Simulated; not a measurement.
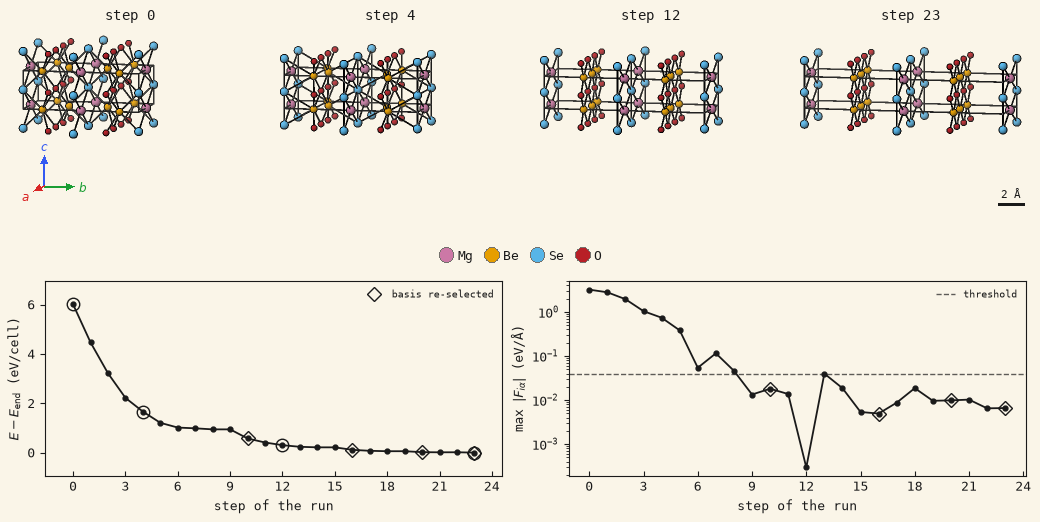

Frames of a relaxation of a crystal of MgBe$_{2}$SeO$_{2}$ (a generated structure, set up in Cmmm) (coarse preliminary run), marked on the history of the run. The picture is a ball-and-stick view of the conventional cell (2 times the calculation's cell), seen slightly off an axis. Lengths and directions refer to the drawn axes.

The calculation used an electronic-structure code, DFT PBE, scalar-relativistic, plane waves, PAW.

Input
```yaml
crystal:
  lattice:
    - [2.65091649, -4.58978552, 0.0]
    - [2.65091649, 4.58978552, 0.0]
    - [0.0, 0.0, 3.00758415]
  atoms:
    - { symbol: Mg, position: [0.5, 0.5, 0.0] }
    - { symbol: Be, position: [0.166956, 0.833044, 0.0] }
    - { symbol: Be, position: [0.833044, 0.166956, 0.0] }
    - { symbol: Se, position: [0.0, 0.0, 0.5] }
    - { symbol: O, position: [0.0, 0.5, 0.5] }
    - { symbol: O, position: [0.5, 0.0, 0.5] }
basis:
  ecutwfc: 420
kpoints:
  mp_grid: { grid: [4, 4, 6] }
hamiltonian:
  xc: pbe
scf:
  occupations: { method: gaussian, width: 0.1 }
  lower_state_search: "off"
output:
  forces: true
  stress: true
  eigenvalues: true
relax:
  adjacent_minimum: "off"
  f_tol: 0.04
  max_steps: 70
  cell: { stress_tol: 0.4 }
```

Launched with:
```bash
dft run input.yaml --threads 1 --pin off --max-ram 2560MiB --backend cpu --events-out ev --progress --plain --runs-dir out
```

Question: What happens along the run?

Answer: The largest moves relative to the cell, 1.30 Å, are those of Be2 and Be3. Be3 goes along +b. O and Mg and Se stay in place. Cell: a 5.302 → 4.864 Å (−8.3 %), b 9.180 → 15.785 Å (+72.0 %), c 3.008 → 2.488 Å (−17.3 %). Volume +30.5 %. Among the contacts that change: Be2–Se4 2.147 → 4.124 Å, Se4–Se4 3.008 → 2.488 Å, Mg1–Mg1 3.008 → 2.488 Å, Be2–O5 2.145 → 1.740 Å. Near contacts open: Be2–Se4 (2.15 → 4.12 Å), Be3–Se4 (2.15 → 4.12 Å). Among the angles between lasting bonds that change: Se4–Mg1–Se4 120.9° → 125.8°, Mg1–Se4–Mg1 120.9° → 125.8°. The space group stays Cmmm (No. 65). The energy falls by 6.003 eV per cell of the calculation in 19 accepted moves (23 points after the start). The largest force component goes from 3.2 to 0.0066 eV/Å. Pressure: −0.18 GPa at the start and 0.14 GPa at the end. At 4 points the geometry stayed and the basis and grid were re-selected for the new cell (energy shift of 0.368 eV per cell of the calculation at most each time). Energy changes below include the shifts from bases selected anew. From step 0 to 4: Be atoms move most (0.57 Å), volume −7.7 %, energy −4.340 eV per cell of the calculation. From step 4 to 12: Be atoms move most (0.32 Å), volume +15.0 %, energy −1.360 eV per cell of the calculation. From step 12 to 23: Be atoms move most (0.06 Å), volume +23.0 %, energy −0.302 eV per cell of the calculation.

| step | E − E(0), meV/atom | largest force component, eV/Å | pressure, GPa | volume, Å³/atom | note |
| --- | --- | --- | --- | --- | --- |
| 0 | 0.00 | 3.2169 | -0.18 | 12.198 |  |
| 1 | -256.61 | 2.7994 | -3.17 | 11.992 |  |
| 2 | -465.03 | 1.9508 | -2.89 | 11.765 |  |
| 3 | -630.88 | 1.0429 | 1.42 | 11.255 |  |
| 4 | -723.40 | 0.7410 | 2.98 | 11.255 |  |
| 5 | -799.21 | 0.3821 | 3.43 | 11.401 |  |
| 6 | -831.26 | 0.0541 | 4.13 | 11.585 |  |
| 7 | -836.33 | 0.1151 | -4.39 | 12.448 |  |
| 8 | -843.40 | 0.0460 | 0.42 | 12.000 |  |
| 9 | -843.43 | 0.0133 | 0.08 | 12.040 |  |
| 10 | -904.77 | 0.0181 | 4.42 | 12.040 | same geometry, new basis |
| 11 | -932.11 | 0.0137 | 2.66 | 12.516 |  |
| 12 | -950.12 | 0.0003 | 1.50 | 12.942 |  |
| 13 | -961.18 | 0.0398 | 0.87 | 13.319 |  |
| 14 | -964.75 | 0.0186 | 0.17 | 13.727 |  |
| 15 | -964.75 | 0.0053 | 0.02 | 13.755 |  |
| 16 | -981.60 | 0.0049 | 1.49 | 13.755 | same geometry, new basis |
| 17 | -988.12 | 0.0087 | 0.91 | 14.225 |  |
| 18 | -990.95 | 0.0186 | 0.32 | 14.698 |  |
| 19 | -990.83 | 0.0096 | 0.04 | 15.104 |  |
| 20 | -997.30 | 0.0098 | 0.31 | 15.104 | same geometry, new basis |
| 21 | -998.32 | 0.0102 | 0.15 | 15.557 |  |
| 22 | -997.96 | 0.0065 | 0.05 | 15.918 |  |
| 23 | -1000.43 | 0.0066 | 0.14 | 15.918 | same geometry, new basis |

Timing: the PBE cell relaxation behind this (6 atoms in its input) took 53 s on one thread of Intel Xeon 6975P-C (Granite Rapids), with a peak memory of 0.49 GiB. The host was shared with other jobs. The program was a development build.
